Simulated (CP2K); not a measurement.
# GFN2-xTB run of C3H4FO− (SMILES C/C(F)=C/[O-])

What is the vertical electron affinity of C3H4FO− at GFN2-xTB? 

Program for the calculation: CP2K 2026.2.

2 further runs of the same task are left out: 2 set aside as unsound or not needed.

### Step 1. The structure to begin with

The species is C3H4FO− (9 atoms), meant as a singlet with charge -1. SMILES: `C/C(F)=C/[O-]`. The shape is that of a GFN2-xTB optimisation.

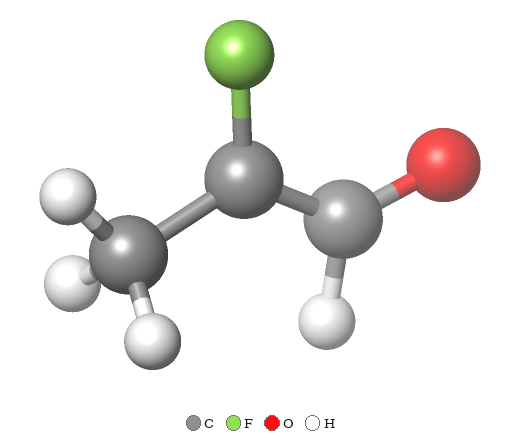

The structure, seen from a chosen angle (carbon grey, fluorine green, oxygen red, hydrogen white).

### Step 2. Energy and gradient at GFN2-xTB

The input, mol.inp:

```
&FORCE_EVAL
 METHOD QUICKSTEP
 &DFT
  CHARGE -1
  MULTIPLICITY 1
  &QS
   METHOD XTB
   EPS_DEFAULT 1.0E-10
   &XTB
    GFN_TYPE TBLITE
    &TBLITE
     METHOD GFN2
    &END
    CHECK_ATOMIC_CHARGES F
   &END
  &END
  ! cluster boundary conditions
  &POISSON
   PERIODIC NONE
   POISSON_SOLVER ANALYTIC
  &END
  &SCF
   SCF_GUESS ATOMIC
   EPS_SCF 1.0E-07
   MAX_SCF 150
   ADDED_MOS 2
   &DIAGONALIZATION
    ALGORITHM STANDARD
   &END
   &MIXING
    METHOD DIRECT_P_MIXING
    ALPHA 0.4
   &END
   &SMEAR ON
    METHOD FERMI_DIRAC
    ELECTRONIC_TEMPERATURE [K] 300
   &END
  &END
  ! extra output
  &PRINT
   &MOMENTS
    PERIODIC F
    REFERENCE COM
    MAX_MOMENT 1
   &END
   &MO ON
    ENERGIES T
    OCCUPATION_NUMBERS T
    NDIGITS 6
    &EACH
     QS_SCF 0
    &END
    ADD_LAST NUMERIC
   &END
   &HIRSHFELD OFF
   &END
  &END
 &END
 &SUBSYS
  ! vacuum box
  &CELL
   ABC [angstrom] 11.1 12.4 9.7
   PERIODIC NONE
  &END
  &COORD
   C     -0.137570    -1.127310    -0.168040
   C      0.454960     0.246450    -0.046560
   F      1.844410     0.239410    -0.317990
   C     -0.198780     1.387470     0.278890
   O      0.187420     2.576190     0.409980
   H     -0.557440    -1.487990     0.779840
   H      0.644020    -1.822580    -0.474140
   H     -0.939420    -1.169790    -0.915270
   H     -1.297620     1.158140     0.453290
  &END
  &TOPOLOGY
   &CENTER_COORDINATES
   &END
  &END
 &END
 &PRINT
  &FORCES ON
  &END
 &END
&END
&GLOBAL
 PROJECT_NAME mol
 RUN_TYPE ENERGY_FORCE
 PRINT_LEVEL MEDIUM
&END
```

Command:

```console
$ OMP_NUM_THREADS=1 cp2k.psmp mol.inp > mol.out
```

The log of the run:

```text
CP2K| version string:                                       CP2K version 2026.2
 CP2K| Input file name                                                   mol.inp

 GLOBAL| Basis set file name                                           BASIS_SET
 GLOBAL| Potential file name                                           POTENTIAL
 GLOBAL| Coordinate file name                                      __STD_INPUT__
 GLOBAL| Method name                                                        CP2K
 GLOBAL| Project name                                                        mol
 GLOBAL| Run type                                                   ENERGY_FORCE
 GLOBAL| FFT library                                                       FFTW3
 GLOBAL| Diagonalization library                                       ScaLAPACK
 GLOBAL| Global print level                                               MEDIUM
 GLOBAL| Total number of message passing processes                             1
 GLOBAL| Number of threads for this process                                    1
 GLOBAL| CPU model name                          Intel(R) Xeon(R) Platinum 8488C

 CELL| Volume [angstrom^3]:                                          1335.108000
 CELL| Vector a [angstrom]:      11.100     0.000     0.000   |a| =    11.100000
 CELL| Vector b [angstrom]:       0.000    12.400     0.000   |b| =    12.400000
 CELL| Vector c [angstrom]:       0.000     0.000     9.700   |c| =     9.700000
 CELL| Angle (b,c), alpha [degree]:                                    90.000000
 CELL| Angle (a,c), beta  [degree]:                                    90.000000
 CELL| Angle (a,b), gamma [degree]:                                    90.000000
 CELL| Numerically orthorhombic:                                             YES
 CELL| Periodicity                                                          NONE

 GENERATE|  Preliminary Number of Bonds generated:                             0
 GENERATE|  Achieved consistency in connectivity generation.

                  #####   #####        #     #   #     #       #
                 #     # #     #      #    ##### #     #   # #####  ####
                 #     # #           #       #   ###   #       #   #    #
                 #     #  #####     #        #   #  #  #   #   #   ######
                 #   # #       #   #         #   #   # #   #   #   #
                 #    #  #     #  #          #   #  #  # # #   #    #   #
                  #### #  #####  #           #   ###   ##  #   #     ###

                                   GFN2-xTB
                                 Version 0.0

 xTB| Parameter file                                             xTB1_parameters
 xTB| Basis expansion STO-NG                                                   6
 xTB| Basis expansion STO-NG for Hydrogen                                      4
 xTB| Repulsive pair potential accuracy                               0.1000E-09
 xTB| Repulsive enhancement factor                                      0.000000
 xTB| Halogen interaction potential                                            T
 xTB| Halogen interaction potential cutoff radius                         20.000
 xTB| Nonbonded interactions                                                   F
 xTB| vdW potential type:                                              DFTD3(BJ)
 xTB| D3 Dispersion: Parameter                                         dftd3.dat
 xTB| Huckel constants ks kp kd                        1.850     2.250     2.000
 xTB| Huckel constants ksp k2sh                                  2.080     2.850
 xTB| Mataga-Nishimoto exponent                                            2.000
 xTB| Repulsion potential exponent                                         1.500
 xTB| Coordination number scaling kcn(s) kcn(p) kc     0.006    -0.003    -0.005
 xTB| Electronegativity scaling                                           -0.007
 xTB| Halogen potential scaling kxr kx2                          1.300     0.440
 xTB| SCC mixer:                                                       AUTO
 xTB| tblite accuracy:                                                 1.000E+00
 xTB| tblite SCC mixer damping:                                            0.400
 xTB| tblite SCC mixer iterations:                                           250
 xTB| tblite SCC mixer memory:                                               250
 xTB| tblite SCC mixer solver:                                         GVD
 xTB| tblite SCC mixer omega0:                                         1.000E-02
 xTB| tblite SCC mixer min weight:                                     1.000E+00
 xTB| tblite SCC mixer max weight:                                     1.000E+05
 xTB| tblite SCC mixer weight factor:                                  1.000E-02

 ATOMIC KIND INFORMATION

  1. Atomic kind: C                                     Number of atoms:       3

     Orbital Basis Set                                                 C _STO-4G

       Number of orbital shell sets:                                           2
       Number of orbital shells:                                               2
       Number of primitive Cartesian functions:                                8
       Number of Cartesian basis functions:                                    4
       Number of spherical basis functions:                                    4
       Norm type:                                                              3

     AE Potential information for                                         Carbon
       Gaussian exponent of the core charge distribution:               3.373250
       Electronic configuration (s p d ...):                       2   2   0   0

[... 99 lines left out ...]
 PW_GRID| Volume element (a.u.^3)   9.269         Volume (a.u.^3)      9009.7555
 PW_GRID| Grid span                                                    FULLSPACE

 POISSON| Solver                                                        ANALYTIC
 POISSON| Periodicity                                                       NONE

 Extrapolation method: initial_guess

 Number of electrons:                                                         30
 Number of occupied orbitals:                                                 15
 Number of molecular orbitals:                                                24

 Number of orbital functions:                                                 24
 Number of independent orbital functions:                                     24

 SCF WAVEFUNCTION OPTIMIZATION

  Step     Update method      Time    Convergence         Total energy    Change
  ------------------------------------------------------------------------------
     1 TBLite/Diag 0.40E+00    0.0     1.30464657       -16.7327632097 -1.67E+01
     2 TBLite/Diag 0.40E+00    0.0     1.31765450       -17.2783170959 -5.46E-01
     3 TBLite/Diag 0.40E+00    0.0     0.36745720       -17.4139398883 -1.36E-01
     4 TBLite/Diag 0.40E+00    0.0     0.07566806       -17.4243723183 -1.04E-02
     5 TBLite/Diag 0.40E+00    0.0     0.06927351       -17.4269246777 -2.55E-03
     6 TBLite/Diag 0.40E+00    0.0     0.02552999       -17.4274154500 -4.91E-04
     7 TBLite/Diag 0.40E+00    0.0     0.00235925       -17.4274199837 -4.53E-06
     8 TBLite/Diag 0.40E+00    0.0     0.00076800       -17.4274210728 -1.09E-06
     9 TBLite/Diag 0.40E+00    0.0     0.00075924       -17.4274212741 -2.01E-07
    10 TBLite/Diag 0.40E+00    0.0     0.00017352       -17.4274213561 -8.20E-08
    11 TBLite/Diag 0.40E+00    0.0     0.00019535       -17.4274213696 -1.35E-08
    12 TBLite/Diag 0.40E+00    0.0     0.00005096       -17.4274213722 -2.67E-09
    13 TBLite/Diag 0.40E+00    0.0     0.00000291       -17.4274213723 -1.57E-11
    14 TBLite/Diag 0.40E+00    0.0     0.00000177       -17.4274213723 -2.34E-12
    15 TBLite/Diag 0.40E+00    0.0     0.00000002       -17.4274213723 -7.11E-15

  *** SCF run converged in    15 steps ***

  Core Hamiltonian energy:                                    -17.75279617961370
  Repulsive potential energy:                                   0.14978565984661
  Electrostatic energy:                                         0.18033256823928
  Self-consistent dispersion energy:                           -0.00474465802321
  Non-self consistent dispersion energy:                        0.00000123728433
  Correction for halogen bonding:                               0.00000000000000
  Electronic entropic energy:                                  -0.00000000000000
  Fermi energy:                                                 0.01684110285328

  Total energy:                                               -17.42742137226669
  Total energy (extrapolated to T->0):                        -17.42742137226669

 MULLIKEN POPULATION ANALYSIS

  # Atom   Element   Kind        Atomic population                    Net charge
       1     C          1                 4.076878                     -0.076878
       2     C          1                 4.000062                     -0.000062
       4     C          1                 3.852835                      0.147165
[... 5 lines of this table left out ...]
       9     H          4                 1.112408                     -0.112408
 # Total charge                          30.000000                     -1.000000

 TB_DIPOLE| Dipole type                                             non-periodic
 TB_DIPOLE| Ref. Point [Bohr]      10.91030215      12.22531424       9.32165299
 TB_DIPOLE| Moment [a.u.]          -0.15124014      -1.58535229      -0.24817544
 TB_DIPOLE| Moment [Debye]         -0.38441404      -4.02956320      -0.63079898
 TB_DIPOLE| Derivative [a.u.]       0.00000000       0.00000000       0.00000000

 MO| EIGENVALUES AND OCCUPATION NUMBERS
 MO|
 MO|  Index      Eigenvalue [a.u.]        Eigenvalue [eV]             Occupation
 MO|      1              -0.582973             -15.863512               2.000000
 MO|      2              -0.440916             -11.997932               2.000000
 MO|      3              -0.436835             -11.886887               2.000000
[... 20 lines of this table left out ...]
 MO|     24               0.858974              23.373878               0.000000
 MO| Sum:                                                              30.000000
 MO| E(Fermi):            0.016841 a.u.          0.458270 eV
 MO| Band gap:            0.170365 a.u.          4.635862 eV

 ENERGY| Total FORCE_EVAL ( QS ) energy [hartree]            -17.427421372266689

 FORCES| Atomic forces [hartree/bohr]
 FORCES|   Atom     x               y               z               |f|
 FORCES|      1 -9.38276472E-05 -1.35355861E-04  3.56032635E-05   1.68500531E-04
 FORCES|      2  2.91442868E-04  8.39237990E-05 -1.35827808E-04   3.32312117E-04
 FORCES|      3 -4.87178482E-05 -2.55158182E-05  5.49198891E-05   7.77218111E-05
[... 6 lines of this table left out ...]
 FORCES| Sum     4.42625537E-17  6.21518895E-17  6.11523907E-17
 FORCES| Total atomic force                                       9.77836690E-17

 MEMORY| Estimated peak process memory [MiB]                                 189

 -------------------------------------------------------------------------------
 ----                             MULTIGRID INFO                            ----
 -------------------------------------------------------------------------------
 total grid count     :           756              cutoff [a.u.]            1.00

 -------------------------------------------------------------------------------
 -                                                                             -
 -                                T I M I N G                                  -
 -                                                                             -
 -------------------------------------------------------------------------------
 SUBROUTINE                       CALLS  ASD         SELF TIME        TOTAL TIME
                                MAXIMUM       AVERAGE  MAXIMUM  AVERAGE  MAXIMUM
 CP2K                                 1  1.0    0.004    0.004    0.037    0.037
 qs_forces                            1  2.0    0.000    0.000    0.029    0.029
 qs_energies                          1  3.0    0.000    0.000    0.027    0.027
 scf_env_do_scf                       1  4.0    0.000    0.000    0.024    0.024
 scf_env_do_scf_inner_loop           15  5.0    0.002    0.002    0.024    0.024
 qs_scf_new_mos                      15  6.0    0.000    0.000    0.017    0.017
 cp_dbcsr_plus_fm_fm_t               17  7.9    0.000    0.000    0.010    0.010
 calculate_dm_sparse                 16  7.0    0.000    0.000    0.009    0.009
 dbcsr_multiply_generic              17  8.9    0.000    0.000    0.007    0.007
 copy_dbcsr_to_fm                    31  7.4    0.000    0.000    0.004    0.004
 make_m2s                            34  9.9    0.000    0.000    0.004    0.004
 dbcsr_complete_redistribute         65  9.2    0.002    0.002    0.004    0.004
 rebuild_ks_matrix                   16  6.8    0.000    0.000    0.004    0.004
 build_tblite_ks_matrix              16  7.8    0.003    0.003    0.004    0.004
 eigensolver                         16  7.0    0.000    0.000    0.003    0.003
 -------------------------------------------------------------------------------

 -------------------------------------------------------------------------------
```

It took 0.9 s on 1 thread of Intel Xeon Platinum 8488C (Sapphire Rapids), shared host; peak memory 0.19 GiB.

[end of part 1 of 2]
